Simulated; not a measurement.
The calculation's input:

```
crystal:
  periodic: [false, false, false]
  atoms:
    - {symbol: C, position_ang: [-0.559425, -1.128521, 0.713198]}
    - {symbol: N, position_ang: [-0.117099, 0.247490, 0.591617]}
    - {symbol: Si, position_ang: [0.694039, 0.836043, -0.767949]}
    - {symbol: Cl, position_ang: [-0.434734, 0.847842, -2.489319]}
    - {symbol: Cl, position_ang: [1.242888, 2.760954, -0.367227]}
    - {symbol: H, position_ang: [-1.574280, -1.287826, 0.332424]}
    - {symbol: H, position_ang: [0.110982, -1.780544, 0.147415]}
    - {symbol: H, position_ang: [-0.522423, -1.454428, 1.755631]}
    - {symbol: H, position_ang: [-0.628114, 0.903347, 1.161466]}
    - {symbol: H, position_ang: [1.871366, 0.004442, -1.074455]}
basis:
  gaussian: {orbitals: def2-TZVPP}
hamiltonian: {xc: pbe0, dispersion: d4}
output: {orbitals: {seedname: orbitals}}
```

Launched as:

```sh
dft run in.yaml --threads 4 --pin off --events-out ev --progress --plain --max-ram 10444MiB
```

Geometry: PBE0-D4/def2-TZVP.

All numbers below come from RKS PBE0-D4/def2-TZVPP.

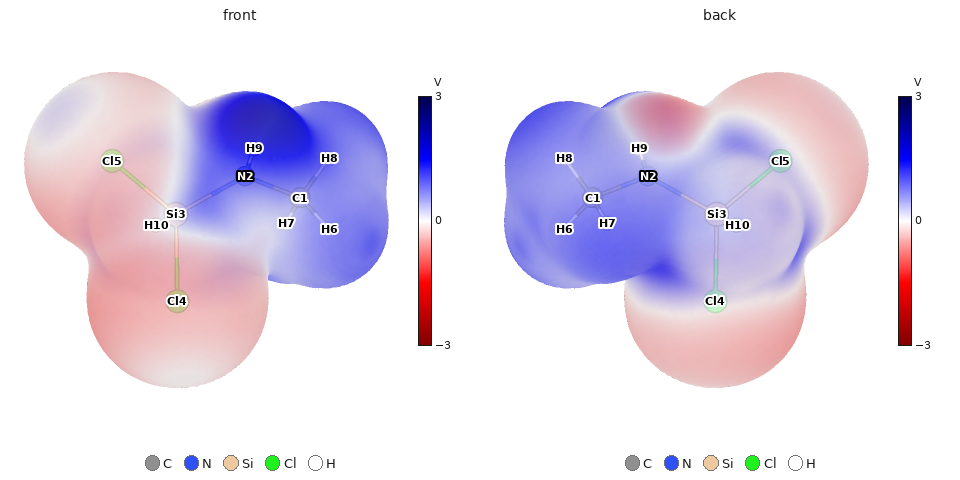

CH5Cl2NSi (SMILES CN[SiH](Cl)Cl). The electrostatic potential painted on the density surface at 0.002 e/bohr³, seen from the front and from behind; red is negative and blue positive.

### Which sites attract a positive test charge, and which a negative one?

A positive charge is drawn to the negative regions and a negative charge to the positive ones. The most negative region (about −0.6 V, or −14 kcal/mol for a unit charge) lies over N2, the most positive (about +2.0 V, or +46 kcal/mol for a unit charge) over H9. Cl5 shows a σ-hole: about +0.2 V at the tip opposite its bond, against about −0.3 V, or −7 kcal/mol for a unit charge on its flanks.

Timing: the PBE0-D4/def2-TZVPP single point behind this (10 atoms in its input) took 2.9 s on 4 threads of Intel Xeon Platinum 8488C. The host was shared, so the time is rough. The program was a development build.
